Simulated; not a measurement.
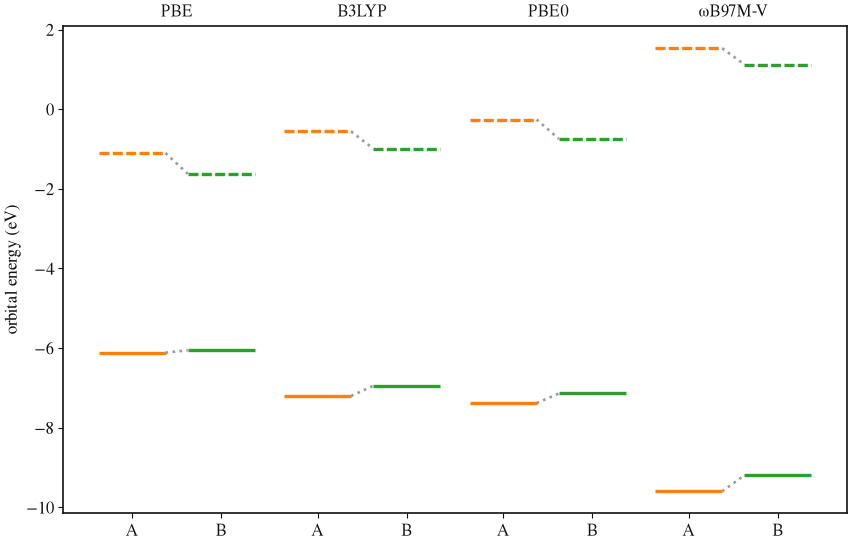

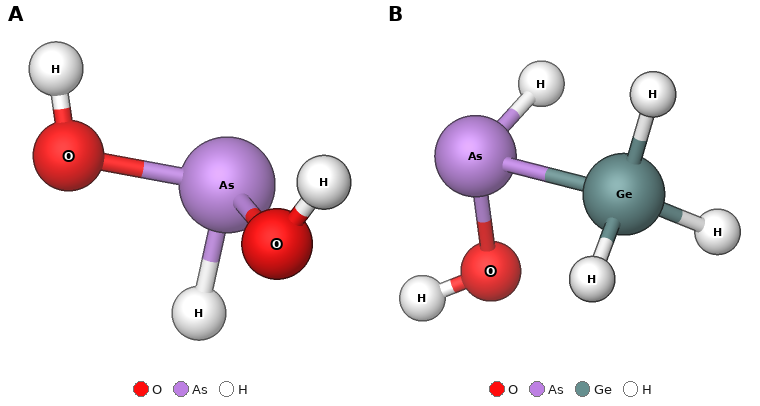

One change: A, AsH₃O₂ (SMILES O[AsH]O), becomes B, GeAsH₅O (SMILES O[AsH][GeH3]). OH on As is replaced by GeH₃. HOMO (solid) and LUMO (dashed) computed in def2-TZVPP at PBE0-D4/def2-TZVP geometries, both minima by their frequencies, gas phase. Empty levels above zero depend strongly on the basis.

What does the change do to HOMO and LUMO?

Answer. PBE: the HOMO rises by 0.06 eV, the LUMO falls by 0.52 eV, and the separation goes from 5.01 to 4.43 eV. B3LYP: the HOMO rises by 0.26 eV, the LUMO falls by 0.43 eV, and the separation goes from 6.65 to 5.95 eV. PBE0: the HOMO rises by 0.24 eV, the LUMO falls by 0.49 eV, and the separation goes from 7.12 to 6.39 eV. ωB97M-V: the HOMO rises by 0.40 eV, the LUMO falls by 0.41 eV, and the separation goes from 11.13 to 10.32 eV.

Do the functionals agree on the effect?

Answer. They agree on the direction for both levels; the HOMO shift lies between 0.06 and 0.40 eV and the LUMO shift between −0.52 and −0.41 eV, while the separations themselves differ by up to 6.1 eV between functionals.
